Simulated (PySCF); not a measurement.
# C₂H₈GeS: core binding energies at several levels of theory, part 3 of 3

PySCF 2.14.0. Atoms count from 0. The steps go on from the part before.

## (10) Core-electron binding energies: SCAN, non-relativistic

Job settings and geometry (Å):

```
{"job": {"kind": "xps", "x2c": false}, "charge": 0, "multiplicity": 1}
C      2.445413    -0.234658    -0.163538
S      0.942542    -1.026863     0.488313
Ge    -0.593400     0.434599    -0.183929
C     -2.306964    -0.252784     0.429828
H      3.289423    -0.885911     0.103309
H      2.610875     0.754152     0.288377
H      2.411201    -0.138954    -1.258537
H     -0.279782     1.820273     0.423841
H     -0.544476     0.555139    -1.723918
H     -3.122385     0.412397     0.111023
H     -2.313917    -0.322574     1.526646
H     -2.481536    -1.253523     0.010065
```

With the program's defaults for keys left out, this is: delta-SCF UKS SCAN, pcX-2 on the ionised atom, pcseg-1 elsewhere, non-relativistic.

What it wrote:

```text
ground state, core basis on atom 0 (C), 144 functions
  cycle   1  E = -2555.86622459  |g| = 4.86e-01
  cycle   2  E = -2555.80574150  |g| = 6.48e-01
  cycle   3  E = -2555.92852889  |g| = 6.08e-02
  cycle   4  E = -2555.92971784  |g| = 2.75e-02
  cycle   5  E = -2555.92995324  |g| = 9.86e-03
  cycle   6  E = -2555.92998413  |g| = 1.75e-03
  cycle   7  E = -2555.92998783  |g| = 5.97e-04
  cycle   8  E = -2555.92998916  |g| = 1.58e-04
  E(ground) = -2556.07784889 Eh
hole in C 1s of atom 0
  cycle   1  E = -2544.65747475  |g| = 1.50e+00
  cycle   2  E = -2543.63462425  |g| = 1.98e+00
  cycle   3  E = -2545.13765382  |g| = 4.19e-01
  cycle   4  E = -2545.19997625  |g| = 2.20e-01
  cycle   5  E = -2545.22833092  |g| = 6.05e-02
  cycle   6  E = -2545.23002301  |g| = 1.57e-02
  cycle   7  E = -2545.23016968  |g| = 5.89e-03
  cycle   8  E = -2545.23019914  |g| = 1.97e-03
  cycle   9  E = -2545.23020159  |g| = 1.05e-03
  cycle  10  E = -2545.23020379  |g| = 2.66e-04
  E(ion) = -2545.37883554 Eh   <S^2> = 0.7735   hole on atom = 1.000   binding energy = 291.135 eV
ground state, core basis on atom 1 (S), 155 functions
  cycle   1  E = -2555.95909954  |g| = 4.84e-02
  cycle   2  E = -2555.95862340  |g| = 5.89e-02
  cycle   3  E = -2555.95943014  |g| = 9.50e-03
  cycle   4  E = -2555.95945551  |g| = 2.42e-03
  cycle   5  E = -2555.95945561  |g| = 9.97e-04
  cycle   6  E = -2555.95945953  |g| = 1.28e-04
  E(ground) = -2556.09426058 Eh
hole in S 1s of atom 1
  cycle   1  E = -2464.03214717  |g| = 5.04e+00
  cycle   2  E = -2464.23778850  |g| = 2.21e+00
  cycle   3  E = -2464.63287189  |g| = 1.04e+00
  cycle   4  E = -2465.18532760  |g| = 3.38e-01
  cycle   5  E = -2465.24157311  |g| = 1.08e-01
  cycle   6  E = -2465.24699990  |g| = 3.30e-02
  cycle   7  E = -2465.24744034  |g| = 1.08e-02
  cycle   8  E = -2465.24748519  |g| = 6.10e-03
  cycle   9  E = -2465.24750786  |g| = 7.87e-04
  cycle  10  E = -2465.24750359  |g| = 3.96e-04
  E(ion) = -2465.37378757 Eh   <S^2> = 0.7516   hole on atom = 1.000   binding energy = 2468.630 eV
hole in S 2p of atom 1
  cycle   1  E = -2549.29839874  |g| = 1.53e+00
  cycle   2  E = -2549.13572443  |g| = 1.33e+00
  cycle   3  E = -2549.68721096  |g| = 3.15e-01
  cycle   4  E = -2549.73982466  |g| = 1.18e-01
  cycle   5  E = -2549.74620151  |g| = 5.11e-02
  cycle   6  E = -2549.74753852  |g| = 1.13e-02
  cycle   7  E = -2549.74760280  |g| = 4.51e-03
  cycle   8  E = -2549.74761333  |g| = 1.42e-03
  cycle   9  E = -2549.74761461  |g| = 7.33e-04
  cycle  10  E = -2549.74761620  |g| = 3.53e-04
  E(ion) = -2549.88911670 Eh   <S^2> = 0.7532   hole on atom = 1.001   binding energy = 168.851 eV
  2p3/2 = 168.624 eV   2p1/2 = 169.855 eV
ground state, core basis on atom 3 (C), 144 functions
  cycle   1  E = -2555.93018524  |g| = 4.23e-02
  cycle   2  E = -2555.93001882  |g| = 3.10e-02
  cycle   3  E = -2555.93021222  |g| = 1.80e-02
  cycle   4  E = -2555.93031002  |g| = 1.69e-03
  cycle   5  E = -2555.93031094  |g| = 5.06e-04
  cycle   6  E = -2555.93031244  |g| = 6.24e-05
  E(ground) = -2556.07811913 Eh
hole in C 1s of atom 3
  cycle   1  E = -2544.68786319  |g| = 1.50e+00
  cycle   2  E = -2543.59364504  |g| = 1.97e+00
  cycle   3  E = -2545.16541759  |g| = 4.07e-01
  cycle   4  E = -2545.21121868  |g| = 2.74e-01
  cycle   5  E = -2545.25890384  |g| = 7.66e-02
  cycle   6  E = -2545.26206728  |g| = 1.76e-02
  cycle   7  E = -2545.26227255  |g| = 6.58e-03
  cycle   8  E = -2545.26230266  |g| = 1.99e-03
  cycle   9  E = -2545.26230104  |g| = 1.42e-03
  cycle  10  E = -2545.26230532  |g| = 5.81e-04
  cycle  11  E = -2545.26230369  |g| = 1.73e-04
  E(ion) = -2545.40968878 Eh   <S^2> = 0.7682   hole on atom = 1.000   binding energy = 290.303 eV
```

Run time: 22 s. Hardware: 1 thread of Arm Neoverse V1, shared host; peak memory 0.47 GiB.

The holes in one table. −ε is the ground-state orbital energy:

| hole | stands for | environment | ΔSCF (eV; 2p as the shell's mean) | −ε (eV) | ⟨S²⟩ |
| --- | --- | --- | --- | --- | --- |
| C1s on C0 | C0 | methyl carbon bonded to S | 291.13 | 274.4 | 0.773 |
| S1s on S1 | S1 | sulfur bonded to C, Ge | 2468.63 | 2407.1 | 0.752 |
| S2p on S1 | S1 | sulfur bonded to C, Ge | 169.03 | 157.7 | 0.753 |
| C1s on C3 | C3 | methyl carbon bonded to Ge | 290.30 | 273.6 | 0.768 |

With the spin-orbit splitting: S1 2p3/2 168.62, 2p1/2 169.86 eV. The table gives each 2p level as the mean over the whole 2p shell (two parts 2p3/2, one part 2p1/2), which differs a little from the single hole in the log.

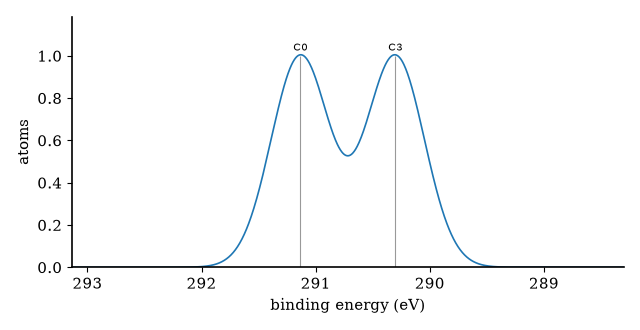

The C1s photoelectron lines, weighted by the number of atoms. Lines are broadened to a width of 0.60 eV (Gaussian).

## (11) Outcome

What follows sums up all 3 parts.

| quantity | value |
| --- | --- |
| point group | Cs |
| rotational constants (main isotopes) | 8.12, 1.99, 1.67 GHz |
| C1s binding energies, SCAN/pcX-2 | C0 291.22, C3 290.41 eV |
| S1s binding energies, SCAN/pcX-2 | S1 2476.35 eV |
| S2p binding energies, SCAN/pcX-2 | S1 169.00 eV |
| C1s binding energies, B3LYP/pcX-2 | C0 291.27, C3 290.48 eV |
| S1s binding energies, B3LYP/pcX-2 | S1 2474.22 eV |
| S2p binding energies, B3LYP/pcX-2 | S1 168.66 eV |
| C1s binding energies, PBE0/pcX-2 | C0 290.75, C3 289.95 eV |
| S1s binding energies, PBE0/pcX-2 | S1 2473.62 eV |
| S2p binding energies, PBE0/pcX-2 | S1 168.50 eV |
| C1s binding energies, PBE/pcX-2 | C0 290.35, C3 289.58 eV |
| S1s binding energies, PBE/pcX-2 | S1 2472.29 eV |
| S2p binding energies, PBE/pcX-2 | S1 168.13 eV |
| C1s binding energies, HF/pcX-2 | C0 291.11, C3 290.23 eV |
| S1s binding energies, HF/pcX-2 | S1 2477.14 eV |
| S2p binding energies, HF/pcX-2 | S1 168.28 eV |
| C1s binding energies, SCAN/pcX-1 | C0 291.22, C3 290.42 eV |
| S1s binding energies, SCAN/pcX-1 | S1 2476.36 eV |
| S2p binding energies, SCAN/pcX-1 | S1 169.12 eV |
| C1s binding energies, SCAN/def2-TZVP | C0 291.62, C3 290.86 eV |
| S1s binding energies, SCAN/def2-TZVP | S1 2480.50 eV |
| S2p binding energies, SCAN/def2-TZVP | S1 169.45 eV |
| C1s binding energies, SCAN/pcX-2, non-relativistic | C0 291.13, C3 290.30 eV |
| S1s binding energies, SCAN/pcX-2, non-relativistic | S1 2468.63 eV |
| S2p binding energies, SCAN/pcX-2, non-relativistic | S1 169.03 eV |

Single values in the summary come from the first sound run of each kind (SCAN/pcX-2), which need not be the best level. The start of the PBE0/def2-SVP relaxation was shaken at random by about 0.01 Å, so part of the energy gained, and of the first lengths quoted, undoes that. The optimisation took 7 steps and gained 0.123 eV; among the close pairs (by a distance rule), Ge2–H8 changed most, from 1.493 to 1.545 Å. At SCAN/pcX-2: The C1s levels kept as sound span 0.81 eV, from C3 (methyl carbon bonded to Ge) up to C0 (methyl carbon bonded to S). At B3LYP/pcX-2: The C1s levels kept as sound span 0.79 eV, from C3 (methyl carbon bonded to Ge) up to C0 (methyl carbon bonded to S). At PBE/pcX-2: The C1s levels kept as sound span 0.77 eV, from C3 (methyl carbon bonded to Ge) up to C0 (methyl carbon bonded to S). At HF/pcX-2: C0 (methyl carbon bonded to S) binds its C1s electron 0.87 eV more tightly than C3 (methyl carbon bonded to Ge). At SCAN/pcX-1: The C1s levels kept as sound span 0.80 eV, from C3 (methyl carbon bonded to Ge) up to C0 (methyl carbon bonded to S). At SCAN/def2-TZVP: The C1s levels kept as sound span 0.76 eV, from C3 (methyl carbon bonded to Ge) up to C0 (methyl carbon bonded to S).
